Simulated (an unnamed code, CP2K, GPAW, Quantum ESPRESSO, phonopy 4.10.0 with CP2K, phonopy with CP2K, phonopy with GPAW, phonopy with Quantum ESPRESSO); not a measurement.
# BiB (F-43m): zone-centre modes from displaced atoms, part 2 of 3

Wanted: relaxed cell and Γ modes of BiB (F-43m), from more than one program.

unnamed code; DFT LDA, scalar-relativistic, plane waves, PAW (first level; the others are named where they enter).

So far. Step 4 (Relaxing the cell and atoms): Little changed from the start: no atom moved by 0.005 Å and no cell edge by 0.1 %. Step 5 (Tight relaxation): Little changed from the start: no atom moved by 0.005 Å and no cell edge by 0.1 %.

The structure was built from a prototype and need not be the compound's stable phase.

In doubt: the program warns that the response may not be converged on this k-mesh (step 6), which bears on the force constants and all frequencies.

### Step 6. Reference phonons by linear response

Linear response needs no supercell and no finite shift, so it serves as the reference. The response to a field is asked too, for the Born charges and infrared strengths.

input.yaml

```yaml
crystal:
  lattice:
    - [0.0, 2.7056023888, 2.7056023888]
    - [2.7056023888, 0.0, 2.7056023888]
    - [2.7056023888, 2.7056023888, 0.0]
  atoms:
    - { symbol: B, position: [0.0, 0.0, 0.0] }
    - { symbol: Bi, position: [0.25, 0.25, 0.25] }
kpoints:
  mp_grid: { grid: [12, 12, 12] }
hamiltonian:
  xc: lda
scf:
  occupations: { method: fixed }
output:
  eigenvalues: true
phonons:
  method: dfpt
  dielectric: true
  rigid_motions: translations
```

Run with:

```
> dft run input.yaml --threads 2 --pin off --max-ram 5120MiB --backend cpu --events-out ev --progress --plain --runs-dir out
```

Numbers of over 12 decimals in the logs are rounded to 6 here.

The log of the run:

```text
[...]
Crystal: 2 atoms, lattice volume = 39.612 Å³
Basis set: ecut = 420 eV, 749 PW (Γ), exchange–correlation on 54×54×54 points (8 copies of the dense FFT grid, shifted against one another)
Bands: 13, of which v1, the nominal top of the filled ones, is band 9 counted from 1 (8 counted from 0)
Symmetry: 24 space group operations
k-points: 280 of 1728 (irreducible under 4 space group operations, time reversal used)
[...]
SCF iter   1: F=—  HF=-12234.041885 eV  |F-HF|=—  |Δ(HF+E_count)|=         —  Δρ=7.26e-3  dr2=3.04e-2  ethr=1.77e-3  ⟨swp⟩=4.0  Hψ=16783  notcnv=0  defer=427
[...]
SCF iter   7: F=-12234.033265 eV  HF=-12234.033265 eV  |F-HF|=2.91e-11  |Δ(HF+E_count)|=  1.13e-10  Δρ=2.36e-7  dr2=2.78e-11  ethr=1.00e-12  ⟨swp⟩=9.3  Hψ=23327  notcnv=0
SCF 1 converged in 7 iterations: F = -12234.033265 eV  dr2 = 2.78e-11
[...]
NSCF: frozen V_eff on 1 k-points
DFPT response loops at Γ: preconditioner auto → none (the input reference at scf.mixing.eps_inf says where Resta's filter doesn't serve); β = 0.50; Broyden in place of MSR1
── the response to a field inside a basis, on 14×14×14 k-points: an SCF that follows is theirs, and a resumed run solves both again ──
Bands: 10, of which v1, the nominal top of the filled ones, is band 9 counted from 1 (8 counted from 0)
k-points: 280
[...]
Eigensolver: Dense (280 Hₖ)
SCF iter   1: F=—  HF=-12234.032738 eV  |F-HF|=—  |Δ(HF+E_count)|=         —  Δρ=1.01e-4  dr2=9.39e-7  ethr=1.00e-1
[...]
SCF iter   3: F=-12234.032738 eV  HF=-12234.032738 eV  |F-HF|=1.54e-9  |Δ(HF+E_count)|=   1.15e-7  Δρ=6.14e-6  dr2=3.96e-9  ethr=9.77e-10
SCF 1 converged in 3 iterations: F = -12234.032738 eV  dr2 = 3.96e-9
[...]
WARN: field response: ε∞ stands inside a basis, on 14×14×14 points; the force constants stand on the 12×12×12 k-mesh, whose period is 9.72 times the interband length at k = (0.0000, 0.0000, 0.0000), direct gap 0.661 eV, under 14: take them and everything formed from them as unconverged, and compare with a denser kpoints.mp_grid
SCF converged after 7 iterations
Free energy (F): -12234.033265 eV
[...]
Internal energy: -12234.033265 eV  (E = F + TS)
E sigma→0 (E₀):  -12234.033265 eV
Fermi energy:    10.930508 eV
[...]
--- Band table (eV; the first three rows and the last of 280) ---
  k-point 0: bands = [... 5 lower, -3.5765, 10.9305, 10.9305, 10.9305, 11.5919, 13.7567, 13.7567, 13.7567]
  k-point 1: bands = [... 5 lower, -3.4834, 9.6753, 10.7396, 10.7396, 12.1084, 13.9845, 13.9845, 14.0133]
  k-point 2: bands = [... 5 lower, -3.2083, 7.9120, 10.3254, 10.3254, 12.0829, 14.4658, 14.4658, 14.7926]
  k-point 279: bands = [... 5 lower, -0.3897, 3.3678, 6.1216, 6.5567, 14.3410, 14.7749, 16.1796, 16.9938]
--- Phonons (Γ-DFPT): 2 representative perturbations + reference, on 280 of 1728 k-points (Σ response iterations 6) ---
  k mesh reduced under 4 symmetry operations, with k and −k counted as one. Each operation leaves every solved perturbation unchanged. A smaller set is not considered because the run solves the response to a homogeneous field
  ASR residual: 3.986e-4 → 0.000e0 eV/Å²; symmetrization residual: 1.049e-6 eV/Å²
  ASR residual per site (eV/Å²): 6.50e-5 3.99e-4
  Γ frequencies (cm⁻¹): 0.00 0.00 0.00 538.87 538.87 538.87
  ε∞ (high-frequency dielectric tensor):
       16.136998    -0.000000    -0.000000
       -0.000000    16.136998     0.000000
       -0.000000     0.000000    16.136998
  ε⁰ (static dielectric tensor: ions relaxed, cell fixed):
       16.773954    -0.000000    -0.000000
       -0.000000    16.773954     0.000000
       -0.000000     0.000000    16.773954
  ε⁰ − ε∞ (ionic part):
        0.636955    -0.000000     0.000000
       -0.000000     0.636955     0.000000
        0.000000     0.000000     0.636955
  softest optical mode at Γ: 538.87 cm⁻¹; the repairs (sum rule, projections) moved no ω² at Γ by more than (1.34 cm⁻¹)²
  Born effective charges Z* (e; rows j = field, columns β = displacement):
    site 0:
        -1.23709    0.00000   -0.00000
        -0.00000   -1.23709   -0.00000
        -0.00000   -0.00000   -1.23709
    site 1:
         1.23709   -0.00000    0.00000
         0.00000    1.23709    0.00000
         0.00000    0.00000    1.23709
  Z* charge neutrality: 1.307e-4 e pre-enforcement
  solved inside a basis spanned on kpoints, on 14×14×14 k-points transformed towards the longest dipole: ε∞ is read to err by 4.7e-2, Z* by 1.6e-2 e (field_mesh: kpoints solves on kpoints); Z* is corrected for what the basis lacks
  optical modes at Γ without the LO–TO term, one row a degenerate level:
      ω (cm⁻¹)  modes    IR ((D/Å)²/amu)
        538.87      3            10.3054
  optical modes at Γ + LO–TO along q̂ = [1.0000, 0.0000, 0.0000]:
      ω (cm⁻¹)  modes    IR ((D/Å)²/amu)
        538.87      2             6.8703
        549.41      1             3.4351
  optical modes at Γ + LO–TO along q̂ = [0.0000, 1.0000, 0.0000]:
      ω (cm⁻¹)  modes    IR ((D/Å)²/amu)
        538.87      2             6.8703
        549.41      1             3.4351
  optical modes at Γ + LO–TO along q̂ = [0.0000, 0.0000, 1.0000]:
      ω (cm⁻¹)  modes    IR ((D/Å)²/amu)
        538.87      2             6.8703
        549.41      1             3.4351
```

Elapsed: 57 s, on 2 threads of Arm Neoverse V1, shared host; peak memory 0.8 GiB; 1.9 min of CPU time.

Numbers from this step:

```yaml
sum_rule_residual_before_enforcement: 3.99e-4 eV/Å²
miss_of_the_charge_sum_rule: 1.31e-4 e
estimated_error_of_the_dielectric_tensor: 0.04742
estimated_error_of_the_born_charges: 0.01589 e
highest_optical_zone_centre_mode_no_lo_to_term: 538.9 cm⁻¹
lowest_optical_zone_centre_mode: 538.9 cm⁻¹
mean_high_frequency_dielectric_constant: 16.14
largest_born_charge_in_size_third_of_the_trace: 1.237 e
mean_static_dielectric_constant: 16.77
highest_mode_moved_by_the_lo_to_term: 549.4 cm⁻¹
```

No LO-TO term; unit eigenvectors of the mass-weighted matrix. The modes at Γ (shares of kinetic energy by element, %):

| mode | frequency (cm⁻¹) | symmetry | B % | Bi % |
| --- | --- | --- | --- | --- |
| 1 | 0.0 | T2 | 5 | 95 |
| 2 | 0.0 | T2 | 5 | 95 |
| 3 | 0.0 | T2 | 5 | 95 |
| 4 | 538.9 | T2 | 95 | 5 |
| 5 | 538.9 | T2 | 95 | 5 |
| 6 | 538.9 | T2 | 95 | 5 |

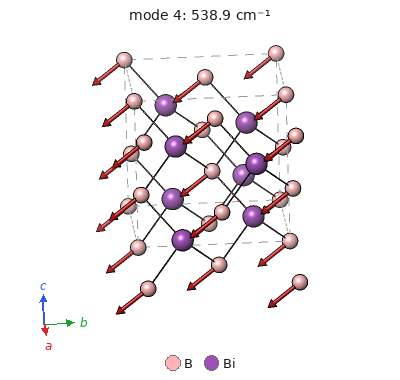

Displacement patterns of mode 4 at Γ; arrows are exaggerated. Bonds to atoms that aren't drawn are left out. 2×1×1 conventional cells are drawn. Some periodic images of atoms are drawn too.

Transverse modes. Lines of the infrared spectrum (strongest = 100):

| position (cm⁻¹) | label | IR intensity ((D/Å)²/amu), degenerate modes summed, relative |
| --- | --- | --- |
| 539 | T2 | 100 |

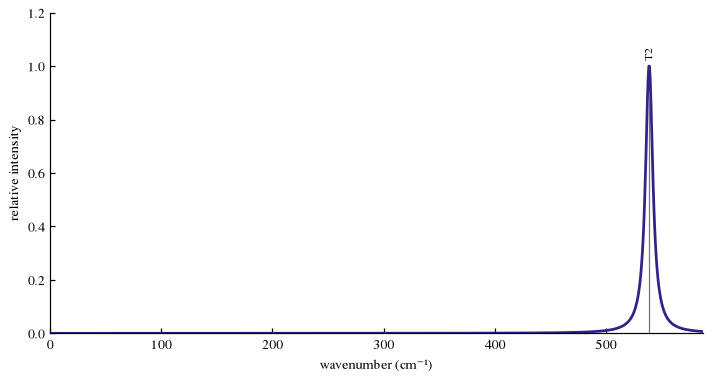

The infrared spectrum, broadened with Lorentzians of width 8 cm⁻¹; bars mark the lines.

The lowest optical mode at Γ lies at 539 cm⁻¹.

### Step 7. Relaxing the cell, CP2K LDA DZVP-MOLOPT-SR-GTH

A level has its own equilibrium cell, which is sought here; levels that aren't relaxed below take the first one's cell. Gaussian orbitals (DZVP-MOLOPT-SR-GTH) carry the states and a plane-wave grid the density; both limit the forces.

This step: DFT LDA, Gaussian and plane waves, DZVP-MOLOPT-SR-GTH basis, GTH pseudopotentials (CP2K 2026.2).

relax.py

```python
import os
import numpy as np
from ase.io import read, write
from ase.units import Rydberg
from ase.calculators.cp2k import CP2K
from ase.constraints import FixSymmetry
from ase.optimize import BFGS
from ase.filters import FrechetCellFilter

INP = '''&FORCE_EVAL
 &DFT
  &XC
   &XC_FUNCTIONAL PADE
   &END
  &END
  &MGRID
   REL_CUTOFF 60
  &END
  &QS
   EPS_DEFAULT 1E-12
  &END
  &KPOINTS
   SCHEME MONKHORST-PACK 12 12 12
   GAMMA_CENTERED T
  &END
  &SCF
   EPS_SCF 2E-8
   SCF_GUESS ATOMIC
   ADDED_MOS 8
   &DIAGONALIZATION
   &END
   &MIXING
    METHOD BROYDEN_MIXING
    ALPHA 0.2
    NBUFFER 10
   &END
   &SMEAR
    METHOD FERMI_DIRAC
    ELECTRONIC_TEMPERATURE 300
   &END
  &END
 &END
&END'''

def calculator(label):
    return CP2K(command='mpirun -n 2 cp2k.psmp -s', label=label, xc=None, basis_set='DZVP-MOLOPT-SR-GTH', basis_set_file='BASIS_MOLOPT',
                potential_file='GTH_POTENTIALS', pseudo_potential='GTH-PADE', cutoff=400 * Rydberg, max_scf=200,
                stress_tensor=True, print_level='MEDIUM', inp=INP)

atoms = read('POSCAR')
atoms.set_constraint(FixSymmetry(atoms, symprec=1e-3))
atoms.calc = calculator('relax')
opt = BFGS(FrechetCellFilter(atoms), trajectory='relax.traj')
if not opt.run(fmax=0.002, steps=80):
    raise RuntimeError('relaxation not converged')
print('cell', atoms.cell.cellpar().round(4), 'volume per atom', round(atoms.get_volume() / len(atoms), 4))
```

POSCAR

```
B  Bi
 1.0000000000000000
     0.0000000000000000    2.7056023887812302    2.7056023887812302
     2.7056023887812302    0.0000000000000000    2.7056023887812302
     2.7056023887812302    2.7056023887812302    0.0000000000000000
 B   Bi 
   1   1
Direct
 -0.0000000000000000  0.0000000000000000  0.0000000000000000
  0.2500000000000000  0.2500000000000000  0.2500000000000000
```

Run with:

```
> python relax.py
```

The log of the run:

```text
[clock times left out]
Step          Energy          fmax
BFGS:    0     -228.744159        0.065789
BFGS:    1     -228.744324        0.050927
BFGS:    2     -228.744570        0.000396
cell [ 3.8183  3.8183  3.8183 60.     60.     60.    ] volume per atom 19.6826
```

The steps of the relaxation:

| step | energy less that of the first step (eV) | volume (Å³) |
| --- | --- | --- |
| 1 | 0.0000 | 39.61 |
| 2 | -0.0002 | 39.56 |
| 3 | -0.0004 | 39.37 |

| conventional cell, symmetrised | before | after | change |
| --- | --- | --- | --- |
| a (Å) | 5.411 | 5.400 | -0.2 % |
| b (Å) | 5.411 | 5.400 | -0.2 % |
| c (Å) | 5.411 | 5.400 | -0.2 % |
| volume (Å³/atom) | 19.81 | 19.68 | -0.6 % |

Final coordinates:

```xyz
2
Lattice="0.0000 2.7000 2.7000 2.7000 0.0000 2.7000 2.7000 2.7000 0.0000" Properties=species:S:1:pos:R:3 pbc="T T T"
B     0.0000    0.0000    0.0000
Bi    1.3500    1.3500    1.3500
```

Numbers from this step:

```yaml
volume_per_atom: 19.68 Å³
```

Its volume is 0.6 % below that of the first level.

### Step 8. Displaced cells, CP2K LDA DZVP-MOLOPT-SR-GTH (own cell)

At the zone centre all cells move alike, so single atoms of the unit cell are moved, by 0.01 Å along the few directions that symmetry leaves unlike.

forces.py

```python
import os
import numpy as np
from ase.io import read, write
from ase.units import Rydberg
from ase.calculators.cp2k import CP2K
from glob import glob

INP = '''&FORCE_EVAL
 &DFT
  &XC
   &XC_FUNCTIONAL PADE
   &END
  &END
  &MGRID
   REL_CUTOFF 60
  &END
  &QS
   EPS_DEFAULT 1E-12
  &END
  &KPOINTS
   SCHEME MONKHORST-PACK 12 12 12
   GAMMA_CENTERED T
  &END
  &SCF
   EPS_SCF 2E-8
   SCF_GUESS ATOMIC
   ADDED_MOS 8
   &DIAGONALIZATION
   &END
   &MIXING
    METHOD BROYDEN_MIXING
    ALPHA 0.2
    NBUFFER 10
   &END
   &SMEAR
    METHOD FERMI_DIRAC
    ELECTRONIC_TEMPERATURE 300
   &END
  &END
 &END
&END'''

def calculator(label):
    return CP2K(command='mpirun -n 2 cp2k.psmp -s', label=label, xc=None, basis_set='DZVP-MOLOPT-SR-GTH', basis_set_file='BASIS_MOLOPT',
                potential_file='GTH_POTENTIALS', pseudo_potential='GTH-PADE', cutoff=400 * Rydberg, max_scf=200,
                stress_tensor=False, print_level='MEDIUM', inp=INP)

forces = []
for name in sorted(glob('POSCAR-*')):
    atoms = read(name, format='vasp')
    atoms.calc = calculator(name.replace('POSCAR', 'disp'))
    forces.append(atoms.get_forces())
    print(name, 'energy', round(atoms.get_potential_energy(), 6), 'eV  largest force', round(float(abs(forces[-1]).max()), 5), 'eV/A', flush=True)
    atoms.calc.close()
np.save('forces.npy', np.array(forces))
```

POSCAR

```
B  Bi
 1.0000000000000000
     0.0000000000000000    2.6999799999999983    2.6999799999999987
     2.6999799999999987    0.0000000000000000    2.6999799999999996
     2.6999799999999987    2.6999799999999992    0.0000000000000000
 B   Bi 
   1   1
Direct
  0.0000000000000000 -0.0000000000000000  0.0000000000000000
  0.2500000000000000  0.2500000000000001  0.2500000000000000
```

displace.py

```python
import phonopy
from phonopy.interface.calculator import read_crystal_structure, write_supercells_with_displacements

cell, info = read_crystal_structure('POSCAR', interface_mode='vasp')
ph = phonopy.Phonopy(cell, supercell_matrix=[1, 1, 1], primitive_matrix='P')
ph.generate_displacements(distance=0.01)
write_supercells_with_displacements('vasp', ph.supercell, ph.supercells_with_displacements)
ph.save('phonopy_disp.yaml')
print(len(ph.supercells_with_displacements), 'displaced supercells of', len(ph.supercell), 'atoms')
```

Run with:

```
> python displace.py
> python forces.py
```

The log of the run:

```text
POSCAR-001 energy -228.743987 eV  largest force 0.08238 eV/A
POSCAR-002 energy -228.743989 eV  largest force 0.08223 eV/A
```

The largest force component is 0.082 eV/Å.

### Step 9. Force constants by phonopy, CP2K LDA DZVP-MOLOPT-SR-GTH (own cell)

Forces over shifts give the constants, symmetry fills in the rest, and the drift of the forces is removed so that the acoustic modes vanish at Γ.

phonons.py

```python
import numpy as np
import phonopy

ph = phonopy.load('phonopy_disp.yaml', produce_fc=False, is_nac=False)
f = np.load('forces.npy')
ph.forces = f - f.mean(axis=1, keepdims=True)
ph.produce_force_constants()
ph.symmetrize_force_constants()
ph.run_qpoints([[0, 0, 0]])
print('THz', np.round(ph.qpoints.frequencies[0], 3))
ph.set_irreps([0, 0, 0], degeneracy_tolerance=0.05)
ph.show_irreps()
```

Run with:

```
> python phonons.py
```

The log of the run:

```text
THz [-0.     0.     0.    16.632 16.632 16.632]

-------------------------------
  Irreducible representations
-------------------------------
q-point: [0. 0. 0.]
Point group: -43m
Point group at q-point: -43m

Original rotation matrices:

     1         2         3         4         5         6
 --------  --------  --------  --------  --------  --------
  1  0  0   0  1  0   0  0  1  -1 -1 -1  -1 -1 -1   1  0  0
  0  1  0   0  0  1  -1 -1 -1   1  0  0   0  0  1  -1 -1 -1
  0  0  1  -1 -1 -1   1  0  0   0  1  0   0  1  0   0  0  1

     7         8         9        10        11        12
 --------  --------  --------  --------  --------  --------
  0  1  0   0  0  1  -1 -1 -1   1  0  0   0  1  0   0  0  1
  1  0  0   0  1  0   1  0  0   0  1  0   0  0  1  -1 -1 -1
 -1 -1 -1   1  0  0   0  0  1  -1 -1 -1   1  0  0   0  1  0

    13        14        15        16        17        18
 --------  --------  --------  --------  --------  --------
  1  0  0   0  1  0   0  0  1  -1 -1 -1   0  1  0   0  0  1
 -1 -1 -1   1  0  0   0  1  0   0  0  1  -1 -1 -1   1  0  0
  0  1  0   0  0  1  -1 -1 -1   1  0  0   0  0  1  -1 -1 -1

    19        20        21        22        23        24
 --------  --------  --------  --------  --------  --------
 -1 -1 -1   1  0  0   0  0  1  -1 -1 -1   1  0  0   0  1  0
  0  1  0   0  0  1   1  0  0   0  1  0   0  0  1  -1 -1 -1
  1  0  0   0  1  0   0  1  0   0  0  1  -1 -1 -1   1  0  0

Transformation matrix:

 0.000  0.500  0.500
-0.500 -0.500  0.000
 0.500  0.000  0.500

Rotation matrices after transformation matrix:

     E        S4        C2        S4        C2        sgd
 --------  --------  --------  --------  --------  --------
  1  0  0   0  1  0  -1  0  0   0 -1  0   1  0  0   0  1  0
  0  1  0  -1  0  0   0 -1  0   1  0  0   0 -1  0   1  0  0
  0  0  1   0  0 -1   0  0  1   0  0 -1   0  0 -1   0  0  1

    C2        sgd       C3        sgd       C3        S4
 --------  --------  --------  --------  --------  --------
 -1  0  0   0 -1  0   0  0  1   0  0 -1   0  0  1   0  0 -1
  0  1  0  -1  0  0   1  0  0   0  1  0  -1  0  0   0 -1  0
  0  0 -1   0  0  1   0  1  0  -1  0  0   0 -1  0   1  0  0

    C3        sgd       C3        S4        C3        S4
 --------  --------  --------  --------  --------  --------
  0  0 -1   0  0  1   0  0 -1   0  0  1   0  1  0  -1  0  0
  1  0  0   0  1  0  -1  0  0   0 -1  0   0  0  1   0  0 -1
  0 -1  0   1  0  0   0  1  0  -1  0  0   1  0  0   0  1  0

    C3        sgd       C3        sgd       C3        S4
 --------  --------  --------  --------  --------  --------
  0 -1  0   1  0  0   0 -1  0   1  0  0   0  1  0  -1  0  0
  0  0  1   0  0 -1   0  0 -1   0  0  1   0  0 -1   0  0  1
 -1  0  0   0 -1  0   1  0  0   0  1  0  -1  0  0   0 -1  0

Character table:

  1 (  -0.000): T2
    ( 3,   0.0) ( 1, 180.0) ( 1, 180.0) ( 1, 180.0) ( 1, 180.0) ( 1,   0.0)
    ( 1, 180.0) ( 1,   0.0) ( 0,   0.0) ( 1,   0.0) ( 0,   0.0) ( 1, 180.0)
    ( 0,   0.0) ( 1,   0.0) ( 0,   0.0) ( 1, 180.0) ( 0,   0.0) ( 1, 180.0)
    ( 0,   0.0) ( 1,   0.0) ( 0,   0.0) ( 1,   0.0) ( 0,   0.0) ( 1, 180.0)

  4 (  16.632): T2
    ( 3,   0.0) ( 1, 180.0) ( 1, 180.0) ( 1, 180.0) ( 1, 180.0) ( 1,   0.0)
    ( 1, 180.0) ( 1,   0.0) ( 0,   0.0) ( 1,   0.0) ( 0,   0.0) ( 1, 180.0)
    ( 0,   0.0) ( 1,   0.0) ( 0,   0.0) ( 1, 180.0) ( 0,   0.0) ( 1, 180.0)
    ( 0,   0.0) ( 1,   0.0) ( 0,   0.0) ( 1,   0.0) ( 0,   0.0) ( 1, 180.0)
```

Worked out from the results:

| Property | Result |
| --- | --- |
| highest optical zone-centre mode (no LO-TO term) | 554.8 cm⁻¹ |
| lowest optical zone-centre mode | 554.8 cm⁻¹ |

No LO-TO term; unit eigenvectors of the mass-weighted matrix. Modes at Γ, with each element's share of the kinetic energy:

| mode | frequency (cm⁻¹) | symmetry | B % | Bi % |
| --- | --- | --- | --- | --- |
| 1 | 0.0 | T2 | 5 | 95 |
| 2 | 0.0 | T2 | 5 | 95 |
| 3 | 0.0 | T2 | 5 | 95 |
| 4 | 554.8 | T2 | 95 | 5 |
| 5 | 554.8 | T2 | 95 | 5 |
| 6 | 554.8 | T2 | 95 | 5 |

The highest optical mode goes from 539 cm⁻¹ in the first level to 555 cm⁻¹, in a cell 0.6 % smaller, which alone would push it that way.

### Step 10. The two compared: unnamed-code LDA and CP2K LDA DZVP-MOLOPT-SR-GTH 400 (own cell)

Both runs label their modes, so like is set beside like.

Worked out from the results:

* root-mean-square difference: 15.9 cm⁻¹
* largest difference: 15.9 cm⁻¹

Optical modes, paired by symmetry label. Frequencies side by side, by row:

| q (reciprocal lattice) | mode | unnamed-code LDA (cm⁻¹) | CP2K LDA DZVP-MOLOPT-SR-GTH 400 (own cell) (cm⁻¹) |
| --- | --- | --- | --- |
| 0 0 0 | 4 | 538.9 | 554.8 |
| 0 0 0 | 5 | 538.9 | 554.8 |
| 0 0 0 | 6 | 538.9 | 554.8 |

The largest difference on the solved modes is 15.9 cm⁻¹, 3.0 % of the first level's highest frequency, on a mode that goes from 539 to 555 cm⁻¹.

### Step 11. Forces on displaced atoms, GPAW LDA szp(dzp)

Atomic orbitals (szp(dzp)) on a grid make a smaller and less complete basis than plane waves.

This step: DFT LDA, scalar-relativistic, numerical atomic orbitals (szp(dzp)), GPAW PAW setups (GPAW 26.7.0).

forces.py

```python
import os
import numpy as np
from ase.io import read, write
from gpaw import GPAW, FermiDirac
from glob import glob
from ase.parallel import parprint, world

def calculator(label):
    return GPAW(mode='lcao', basis='szp(dzp)', h=0.2, xc='LDA', kpts={'size': (12, 12, 12), 'gamma': True},
                occupations=FermiDirac(0.01), convergence={'density': 1e-7}, maxiter=200, txt=label + '.txt')

forces = []
for name in sorted(glob('POSCAR-*')):
    atoms = read(name, format='vasp')
    atoms.calc = calculator(name.replace('POSCAR', 'disp'))
    forces.append(atoms.get_forces())
    parprint(name, 'energy', round(atoms.get_potential_energy(), 6), 'eV  largest force', round(float(abs(forces[-1]).max()), 5), 'eV/A', flush=True)
if world.rank == 0:
    np.save('forces.npy', np.array(forces))
```

POSCAR

```
B  Bi
 1.0000000000000000
     0.0000000000000000    2.7056023887812302    2.7056023887812302
     2.7056023887812302    0.0000000000000000    2.7056023887812302
     2.7056023887812302    2.7056023887812302    0.0000000000000000
 B   Bi 
   1   1
Direct
 -0.0000000000000000  0.0000000000000000  0.0000000000000000
  0.2500000000000000  0.2500000000000000  0.2500000000000000
```

displace.py is that of step 8.

Run with:

```
> python displace.py
> mpirun -n 2 gpaw python forces.py
```

The log of the run:

```text
POSCAR-001 energy -9.610902 eV  largest force 0.10396 eV/A
POSCAR-002 energy -9.610959 eV  largest force 0.09494 eV/A
```

Hardware: 2 MPI ranks.

The largest force components lie between 0.095 and 0.10 eV/Å.

[end of part 2 of 3]

[Host names and launcher messages were left out of these logs when they were recorded.]

[Logs are printed without paths, hosts, clocks, repeated set-up lines and the standing remarks that a program may print on its own settings, such as how far it seeks lower states.]

[Hosts, paths, dates, database ids (printed as entryN), source tags and the programs' standing remarks are cut or masked in the printed files.]

[This study's Quantum ESPRESSO runs used version 7.5.]
